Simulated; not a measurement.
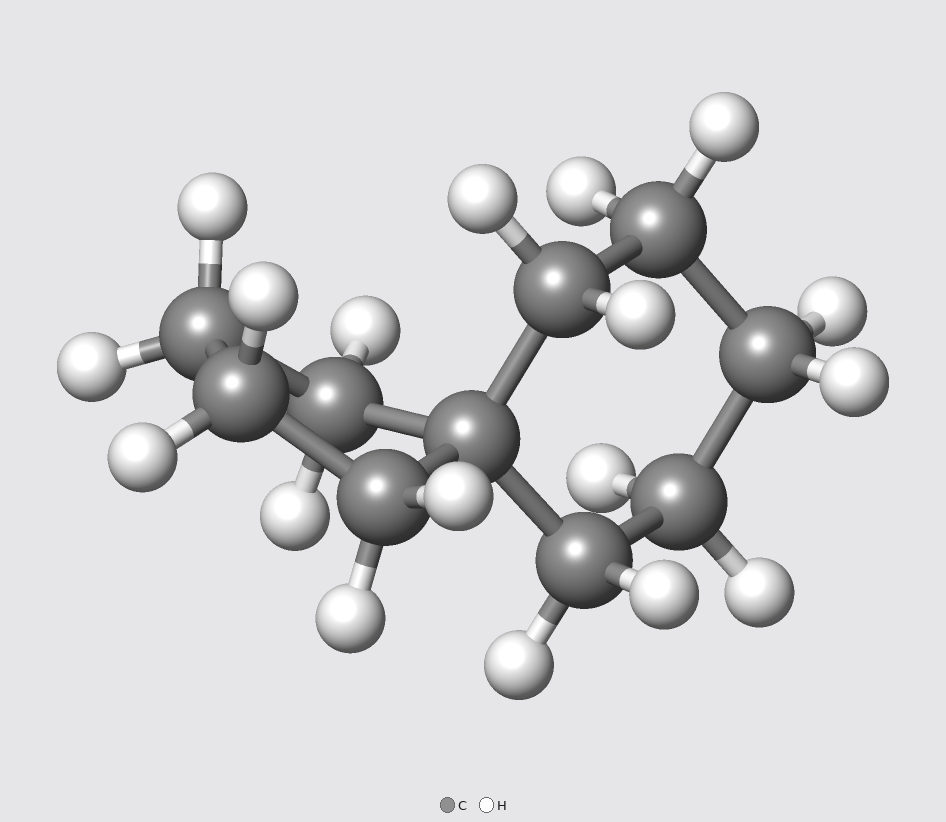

Figure made from data computed with an electronic-structure code.

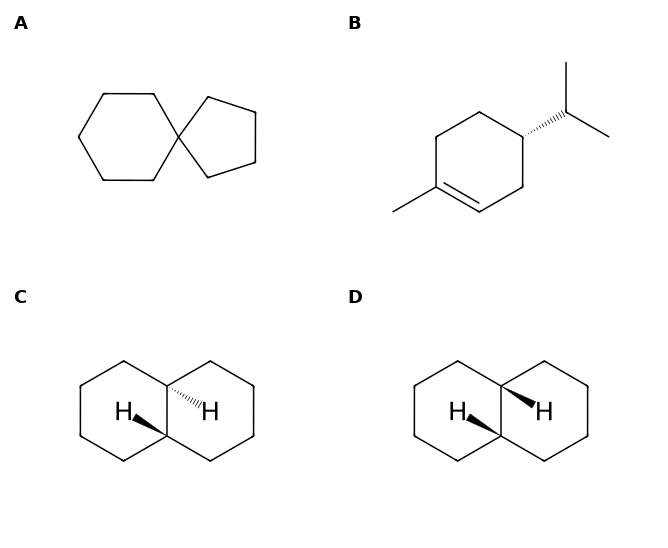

> The first picture shows one of the molecules drawn in the second. Which?

A, `C1CCC2(CC1)CCCC2`.

Run times: 4 timed runs behind this took 15 to 31 s of wall time each, on one NVIDIA H100 GPU, with 4 threads of AMD EPYC 7R13. Shared hosts and GPUs; development build.
